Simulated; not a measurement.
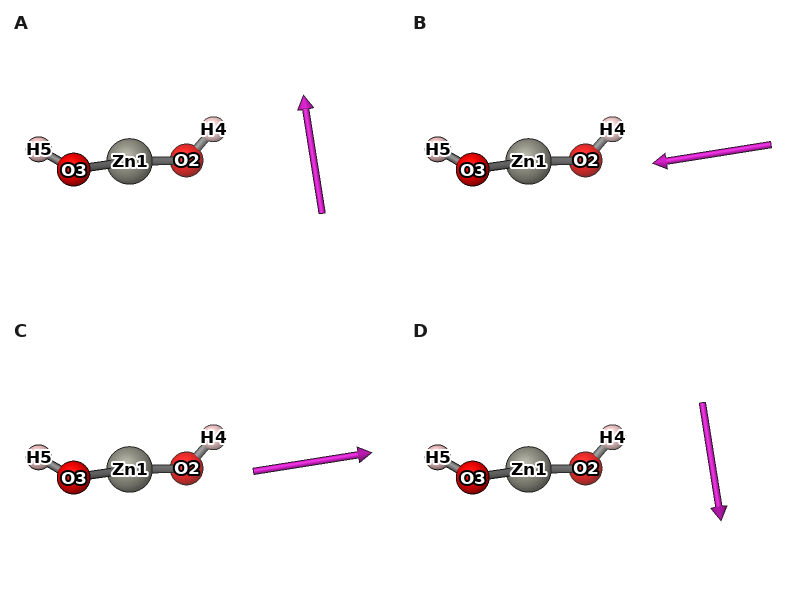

The same molecule four times, each with an arrow. The geometry was computed by an optimisation with PBE0-D4/def2-TZVP. Level of theory: RKS PBE0-D4/def2-TZVP.

Which arrow points along the dipole moment, from the negative to the positive end?

Answer. A. The dipole moment is 1.99 D; it points from the side of Zn1, O2, O3 to the side of H4, H5 (the outermost atoms at the two ends).

The PBE0-D4/def2-TZVP vibrational analysis behind this (5 atoms in its input) took 13 s of wall time on 4 threads of Arm Neoverse V2. The host was shared, so the time is rough. The program was a development build.
